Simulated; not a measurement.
# Relaxing amorphous 50ZnO–25In₂O₃–25Ga₂O₃ (mol %) with density-functional theory

Amorphous 50ZnO–25In₂O₃–25Ga₂O₃ (mol %) at 5.72 g/cm³. 84 atoms were held at 2600 K for 0.7 ps with the machine-learned potential MACE-MP-0b2 and cooled to 300 K within 2.7 ps, a quench that leaves the atoms little time to order. After that cell and atoms were relaxed with PBE. The plots compare the cell that the potential left with the relaxed one, as smoothed shares.

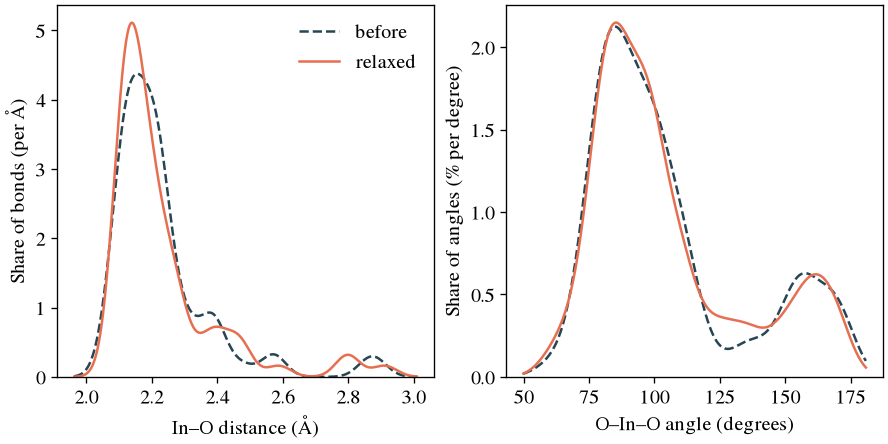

The mean In–O bond goes from 2.229 to 2.232 Å, and its spread from 0.157 to 0.168 Å. The O–In–O angles average 105.0° before and 104.7° after, with standard deviations of 29.5° and 28.8°. The relaxation frees 35 meV per atom. Three of the 12 In atoms end with another number of O neighbours.

Unless a measurement is named, the values are calculated.

What the underlying runs cost (PBE, ZnInGaO4, 84 atoms, k-mesh 1×1×1, cutoff 420 eV), all on 4 threads of Intel Xeon at 2.60GHz (Ice Lake), shared host:

| run | wall time |
| --- | --- |
| SCF | 9.6 s |
| cell relaxation | 7.6 min |
